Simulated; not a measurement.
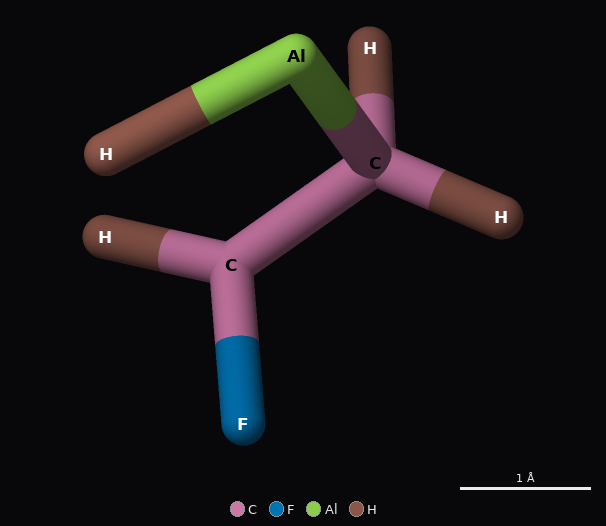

Figure made from data computed with an electronic-structure code.

Stick drawing of a structure.

**Give the formula.**

C₂H₄AlF, 8 atoms: 2 carbon, 4 hydrogen, 1 aluminium and 1 fluorine.

**What is the point group of this geometry?**

C1.

**How many sets of symmetry-equivalent atoms are there?**

8: 1 C, 1 C, 1 F, 1 Al, 1 H, 1 H, 1 H, 1 H.

The PBE0-D4/def2-TZVP run behind this (8 atoms in its input) took 45 s of wall time on 2 threads of Arm Neoverse V1. The host was shared with other jobs. The program was a development build.
